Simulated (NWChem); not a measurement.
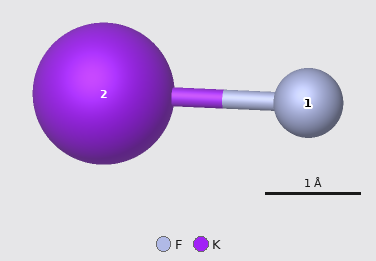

Fig. 1: The starting structure (ball-and-stick view, seen at an oblique angle; atoms are numbered from 1 in the order of the input). Sticks mark near contacts. Bond lengths as drawn: F–K 2.19 Å.

**Molecular dynamics of KF**

- system: KF, SMILES [F][K]
- method: TPSS/def2-TZVPP, RKS, dispersion D3(BJ) (NWChem 7.3.0)

The geometry comes from this level: PBE0-D4/def2-TZVP.

Input file:
```python
from ase.io import read
from ase.calculators.nwchem import NWChem
from ase import units
import numpy as np
from ase.md.velocitydistribution import MaxwellBoltzmannDistribution, Stationary, ZeroRotation
from ase.md.verlet import VelocityVerlet

atoms = read('fk.xyz')

calc = NWChem(
    label='fk',
    theory='dft',
    memory='2200 mb',
    basis='def2-TZVPP',
    basispar='spherical bse',
    dft={'xc': 'xtpss03 ctpss03', 'mult': '1', 'disp': 'vdw 4', 'grid': 'coarse', 'convergence': 'energy 1e-08', 'mulliken': None, 'print': 'low'},
)
atoms.calc = calc

MaxwellBoltzmannDistribution(atoms, temperature_K=1000, rng=np.random.default_rng(54481))
Stationary(atoms)
ZeroRotation(atoms)
dyn = VelocityVerlet(atoms, timestep=1 * units.fs, trajectory="opt.traj", logfile="-")
dyn.run(10)
```

File fk.xyz:
```
2
FK TPSS
F      0.946100    -0.362400     0.470400
K     -0.916600     0.302200    -0.466300
```

File fk.nwi:
```
title "fk"

permanent_dir fk

scratch_dir fk

start fk

geometry units angstrom nocenter noautosym noautoz
  F  8.3608032757217809e-01 -3.2314585871129031e-01 4.1507433655589249e-01
  K  -8.6313992391881600e-01 2.8312587140565509e-01 -4.3941649715277636e-01
end

memory 2200 mb

basis spherical bse noprint
   * library def2-TZVPP
end

dft
  xc xtpss03 ctpss03
  mult 1
  disp vdw 4
  grid coarse
  convergence energy 1e-08
  mulliken
  print low
end

task dft gradient
```

Command:
```bash
export ASE_NWCHEM_COMMAND="nwchem PREFIX.nwi > PREFIX.nwo"
python run.py
```

What the program printed:
```
DeprecationWarning: Use thermalize_momenta
Time[ps]      Etot[eV]     Epot[eV]     Ekin[eV]    T[K]
0.0000      -19044.4104  -19044.7420       0.3316  1282.5
0.0010      -19044.4105  -19044.7376       0.3271  1265.5
0.0020      -19044.4105  -19044.7288       0.3183  1231.3
0.0030      -19044.4105  -19044.7154       0.3049  1179.6
0.0040      -19044.4105  -19044.6975       0.2870  1110.1
0.0050      -19044.4105  -19044.6751       0.2646  1023.6
0.0060      -19044.4104  -19044.6486       0.2382   921.3
0.0070      -19044.4104  -19044.6186       0.2083   805.6
0.0080      -19044.4103  -19044.5861       0.1758   680.0
0.0090      -19044.4102  -19044.5523       0.1420   549.4
0.0100      -19044.4101  -19044.5186       0.1085   419.6
```

Trajectory as extended XYZ (Å, eV, eV/Å), 11 frames, from step=0 to step=10:
```
2
Properties=species:S:1:pos:R:3:forces:R:3 step=0 time_fs=0.0 energy=-19044.74200
F     0.9461   -0.3624    0.4704    0.0854  -0.0305   0.0429
K    -0.9166    0.3022   -0.4663   -0.0854   0.0305  -0.0429
2
Properties=species:S:1:pos:R:3:forces:R:3 step=1 time_fs=1.0 energy=-19044.73760
F     0.9333   -0.3578    0.4640    0.2516  -0.0898   0.1265
K    -0.9104    0.3000   -0.4632   -0.2516   0.0898  -0.1265
2
Properties=species:S:1:pos:R:3:forces:R:3 step=2 time_fs=2.0 energy=-19044.72879
F     0.9206   -0.3533    0.4576    0.4296  -0.1533   0.2161
K    -0.9042    0.2978   -0.4601   -0.4296   0.1533  -0.2161
2
Properties=species:S:1:pos:R:3:forces:R:3 step=3 time_fs=3.0 energy=-19044.71542
F     0.9082   -0.3489    0.4513    0.6206  -0.2214   0.3121
K    -0.8982    0.2956   -0.4570   -0.6206   0.2214  -0.3121
2
Properties=species:S:1:pos:R:3:forces:R:3 step=4 time_fs=4.0 energy=-19044.69748
F     0.8961   -0.3446    0.4452    0.8250  -0.2943   0.4149
K    -0.8923    0.2935   -0.4541   -0.8250   0.2943  -0.4149
2
Properties=species:S:1:pos:R:3:forces:R:3 step=5 time_fs=5.0 energy=-19044.67509
F     0.8843   -0.3404    0.4394    1.0423  -0.3719   0.5242
K    -0.8866    0.2915   -0.4512   -1.0423   0.3719  -0.5242
2
Properties=species:S:1:pos:R:3:forces:R:3 step=6 time_fs=6.0 energy=-19044.64861
F     0.8732   -0.3364    0.4337    1.2705  -0.4533   0.6389
K    -0.8812    0.2896   -0.4485   -1.2705   0.4533  -0.6389
2
Properties=species:S:1:pos:R:3:forces:R:3 step=7 time_fs=7.0 energy=-19044.61864
F     0.8626   -0.3326    0.4284    1.5058  -0.5373   0.7572
K    -0.8760    0.2877   -0.4459   -1.5058   0.5373  -0.7572
2
Properties=species:S:1:pos:R:3:forces:R:3 step=8 time_fs=8.0 energy=-19044.58612
F     0.8529   -0.3291    0.4235    1.7424  -0.6217   0.8762
K    -0.8713    0.2860   -0.4435   -1.7424   0.6217  -0.8762
2
Properties=species:S:1:pos:R:3:forces:R:3 step=9 time_fs=9.0 energy=-19044.55227
F     0.8440   -0.3260    0.4190    1.9736  -0.7042   0.9925
K    -0.8670    0.2845   -0.4413   -1.9736   0.7042  -0.9925
2
Properties=species:S:1:pos:R:3:forces:R:3 step=10 time_fs=10.0 energy=-19044.51861
F     0.8361   -0.3231    0.4151    2.1913  -0.7818   1.1019
K    -0.8631    0.2831   -0.4394   -2.1913   0.7818  -1.1019
```

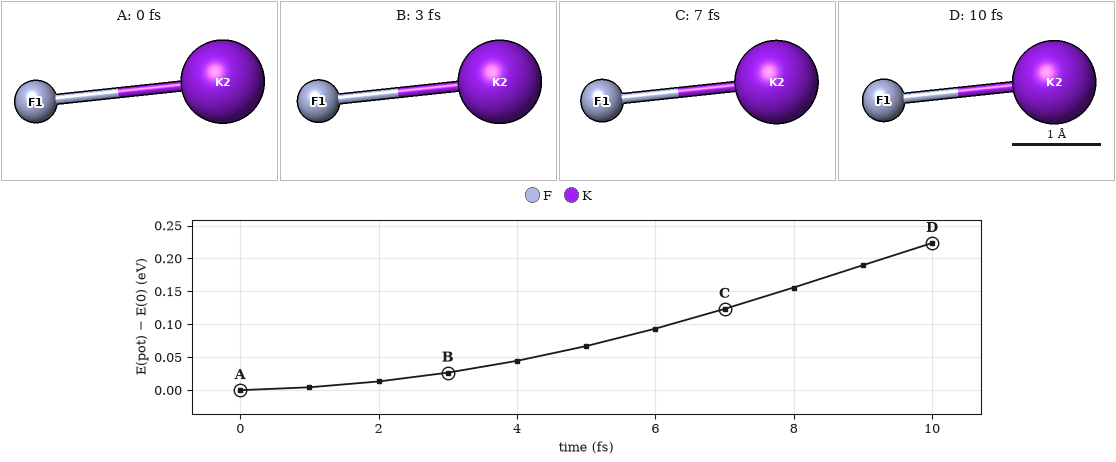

Fig. 2: Frames of the molecular dynamics (ball-and-stick, seen at a tilt) above the curves, on which the letters mark them. The trajectory kept here has 11 frames over 10 fs. The potential energy ends 0.223 eV above its first value. After an unweighted best fit of the last frame on the first, the root-mean-square displacement is 0.10 Å.

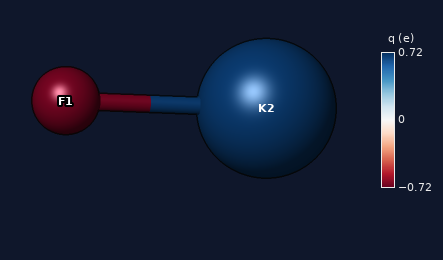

Fig. 3: Mulliken charges, as the colour of each atom (ball-and-stick view, seen at a tilt; atoms are numbered from 1 in the order of the input). By element: F −0.69 and K +0.69 e.

Summary:

```tsv
quantity	value
outcome	finished
trajectory	11 frames kept, 10 fs
potential energy (last step)	−699.873156 hartree
dispersion energy (last step)	−0.000433 hartree
largest force (last step)	2.574 eV/Å
hardware	1 thread of AMD EPYC (Zen 3), 24 GiB of memory available, shared host
wall time	80 s
peak memory	0.11 GiB
```

Notes:

So short a trajectory is not equilibrated.
